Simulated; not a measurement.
# States layer by layer in Al(211)

The density of states of Al(211), projected onto the atoms of each layer (PBE, 20 × 10 k-points in the plane). Symbols along the top name the layers, the dashed line is the Fermi level. The brightest or darkest 1 % of values share one colour.

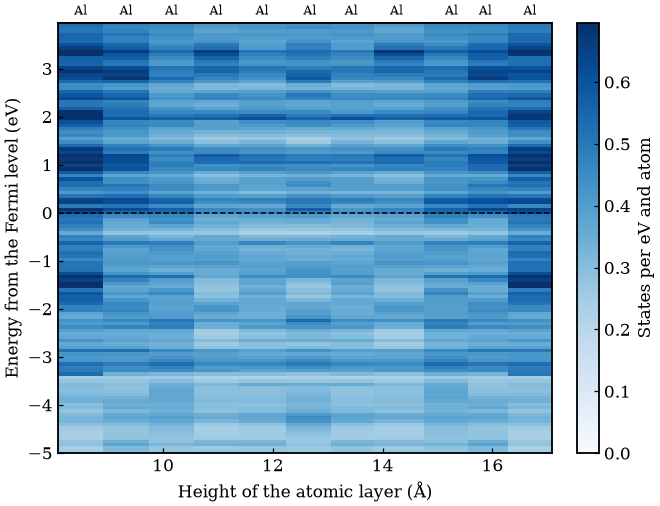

Within 1 eV of the Fermi level the lowest layer holds 0.53 states per eV and atom, the topmost 0.52 and the middle one 0.39. Near the lower face the layers keep the bulk's spacing, near the upper one they are relaxed.

Values given without a source come from calculations.

Cost of the run (SCF and DOS, PBE, Al, 11 atoms, k-mesh 20×10×1, cutoff 420 eV): 35 s of wall time on 2 threads of AMD EPYC 9R45 (Zen 5), shared host.
